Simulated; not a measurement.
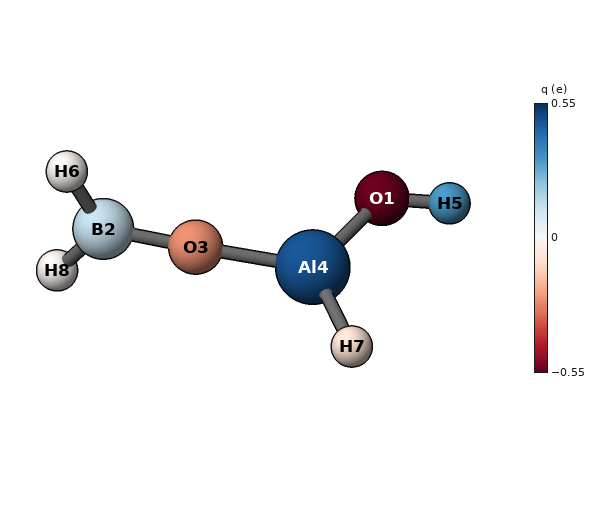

Atoms are coloured by their Mulliken charges. Computed geometry: PBE0-D4/def2-TZVP optimisation. No frequency run is at hand to confirm it as a minimum. Level of theory: RKS PBE0-D4/def2-TZVP.

### Which atom carries the highest charge (most positive or least negative)?

Al4 (0.47 e).

### And the lowest?

O1 (−0.54 e).

Give the Mulliken charges atom by atom.

```csv
atom,value (e)
O1,−0.54
B2,0.13
O3,−0.26
Al4,0.47
H5,0.32
H6,−0.02
H7,−0.08
H8,−0.02
```

Mulliken values depend strongly on the basis set and can even reverse the polarity of a bond.

Time and hardware: the PBE0-D4/def2-TZVP run behind this (8 atoms in its input) needed 18 s (wall time) on 2 threads of Intel Xeon Platinum 8488C. The host was shared, and the program was a development build.
